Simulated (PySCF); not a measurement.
## CH6FNSSi: property calculation

- system: CH6FNSSi, SMILES NC(F)([SiH3])S
- method: HF/3-21G, RHF (PySCF 2.14.0)

The geometry comes from this level: PBE0-D4/def2-TZVP.

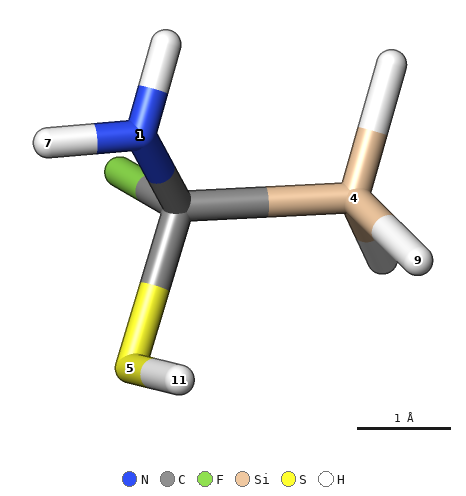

Figure 1. The structure as given in the input (stick view, seen at a tilt; atoms are numbered from 1 in the order of the input). Bond lengths as drawn: C–F 1.42 Å, C–N 1.40 Å, C–S 1.83 Å, C–Si 1.91 Å, H–N 1.01 Å, H–S 1.34 Å and H–Si 1.48 to 1.49 Å.

### The input (input.py)
```python
import numpy
from pyscf import gto, scf, lo

system = gto.M(
    atom='mol.xyz',
    verbose=3,
    max_memory=1860,
    basis='3-21g',
)

hf = scf.RHF(system)
hf.conv_tol = 1e-10
hf.kernel()
if not hf.converged:
    hf = hf.newton().run(hf.mo_coeff, hf.mo_occ)

e_final = hf.e_tot
print('Final energy', e_final)
hf.analyze()
quad = hf.quad_moment()
occ = hf.mo_coeff[:, hf.mo_occ > 0]
iaos = lo.vec_lowdin(lo.iao.iao(system, occ), hf.get_ovlp())
c = iaos.T @ hf.get_ovlp() @ occ
pop_iao, q_iao = scf.hf.mulliken_pop(lo.iao.reference_mol(system), (c * hf.mo_occ[hf.mo_occ > 0]) @ c.T, numpy.eye(c.shape[0]), verbose=0)
print('IAO charges', numpy.round(q_iao, 4))
```

### File mol.xyz
```
11
CH6FNSSi
N     -0.255900     0.937900     1.111700
C      0.048700     0.532000    -0.191700
F      1.057800     1.325800    -0.790200
Si     0.626800    -1.285500    -0.288300
S     -1.378700     0.805600    -1.303800
H      0.510600     0.799900     1.757600
H     -0.603600     1.888400     1.155800
H      1.130100    -1.552400    -1.654400
H     -0.525900    -2.161600     0.032800
H      1.708200    -1.499600     0.713800
H     -2.252900     0.152500    -0.522700
```

Hardware: 1 thread of Arm Neoverse V1, 24 GiB of memory available, shared host.

Launched with:
```bash
OMP_NUM_THREADS=1 python input.py
```

### The program's output
```
converged SCF energy = -877.10647832447
Final energy -877.1064783244705
**** MO energy ****
MO #1   energy= -91.3226238024054  occ= 2
MO #2   energy= -68.3131372233845  occ= 2
MO #3   energy= -26.1421128602393  occ= 2
MO #4   energy= -15.4995062424605  occ= 2
MO #5   energy= -11.3225890321834  occ= 2
MO #6   energy= -8.92328764417642  occ= 2
MO #7   energy= -6.59800058740669  occ= 2
MO #8   energy= -6.59608603527784  occ= 2
MO #9   energy= -6.59295983088347  occ= 2
MO #10  energy= -6.12416901428249  occ= 2
MO #11  energy= -4.21978513136702  occ= 2
MO #12  energy= -4.21968344910934  occ= 2
MO #13  energy= -4.21919105144369  occ= 2
MO #14  energy= -1.57644493950125  occ= 2
MO #15  energy= -1.23486463713411  occ= 2
MO #16  energy= -1.02970355373064  occ= 2
MO #17  energy= -0.861127186235007 occ= 2
MO #18  energy= -0.761126254022715 occ= 2
MO #19  energy= -0.7026208911585   occ= 2
MO #20  energy= -0.692587212429742 occ= 2
MO #21  energy= -0.653893469886053 occ= 2
MO #22  energy= -0.640368285631051 occ= 2
MO #23  energy= -0.541547883910225 occ= 2
MO #24  energy= -0.522644742043896 occ= 2
MO #25  energy= -0.494503022573149 occ= 2
MO #26  energy= -0.488860192743292 occ= 2
MO #27  energy= -0.445199646647117 occ= 2
MO #28  energy= -0.433555330071393 occ= 2
MO #29  energy= -0.374105270732676 occ= 2
MO #30  energy= 0.143411215400167  occ= 0
MO #31  energy= 0.182686580495027  occ= 0
MO #32  energy= 0.201311922595335  occ= 0
MO #33  energy= 0.208534307039211  occ= 0
MO #34  energy= 0.228685649853833  occ= 0
MO #35  energy= 0.280384616181256  occ= 0
MO #36  energy= 0.298662028371575  occ= 0
MO #37  energy= 0.347063117307618  occ= 0
MO #38  energy= 0.367553105493962  occ= 0
MO #39  energy= 0.442501435317014  occ= 0
MO #40  energy= 0.464726226173039  occ= 0
MO #41  energy= 0.486907231717677  occ= 0
MO #42  energy= 0.535367498197318  occ= 0
MO #43  energy= 0.620645486801465  occ= 0
MO #44  energy= 0.709664193946183  occ= 0
MO #45  energy= 0.715568438351509  occ= 0
MO #46  energy= 0.737509303487251  occ= 0
MO #47  energy= 0.838822124399567  occ= 0
MO #48  energy= 0.998895751674948  occ= 0
MO #49  energy= 1.04554663921274   occ= 0
MO #50  energy= 1.13056589773581   occ= 0
MO #51  energy= 1.20737853344347   occ= 0
MO #52  energy= 1.25161982646677   occ= 0
MO #53  energy= 1.31693924021778   occ= 0
MO #54  energy= 1.34502349605993   occ= 0
MO #55  energy= 1.37843558748942   occ= 0
MO #56  energy= 1.3987294223303    occ= 0
MO #57  energy= 1.46884466542797   occ= 0
MO #58  energy= 1.63536761120953   occ= 0
MO #59  energy= 1.67525148029716   occ= 0
MO #60  energy= 1.93372365176526   occ= 0
MO #61  energy= 2.37908974932229   occ= 0
MO #62  energy= 2.4266079181152    occ= 0
MO #63  energy= 2.47281011589312   occ= 0
MO #64  energy= 2.81787768254154   occ= 0
MO #65  energy= 4.04522144963577   occ= 0
 ** Mulliken atomic charges  **
charge of    0N =     -0.45562
charge of    1C =      0.09515
charge of    2F =     -0.34847
charge of    3Si =      0.56518
charge of    4S =     -0.04838
charge of    5H =      0.20931
charge of    6H =      0.21197
charge of    7H =     -0.08967
charge of    8H =     -0.10370
charge of    9H =     -0.10871
charge of   10H =      0.07294
Dipole moment(X, Y, Z, Debye): -0.20715, -0.92676,  2.43778
Traceless quadrupole moment (Debye*A):

IAO charges [-0.5612  0.0591 -0.352   0.6756 -0.0409  0.257   0.26   -0.1135 -0.1285
 -0.133   0.0774]
```

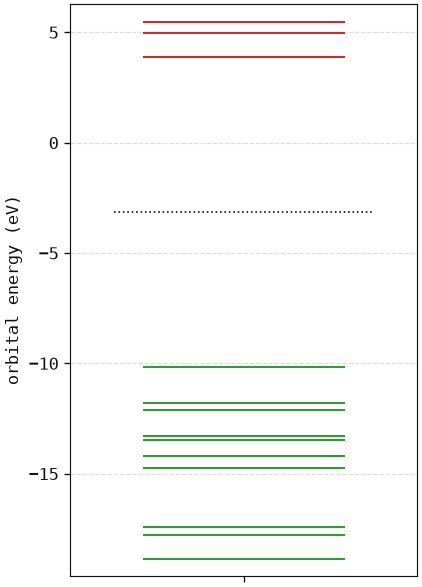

Figure 2. Orbital energies near the frontier; the dotted line parts filled from empty levels, and levels within 0.02 eV of each other stand side by side. Highest filled −10.18 eV, lowest empty 3.90 eV, 14.08 eV apart.

### Key numbers

| quantity | value |
| --- | --- |
| outcome | converged |
| total energy | −877.106478 hartree |
| basis functions | 65 |
| HOMO | −10.18 eV |
| LUMO | 3.90 eV |
| dipole moment | 2.62 D |
| wall time | 1.3 s |
| peak memory | 0.14 GiB |
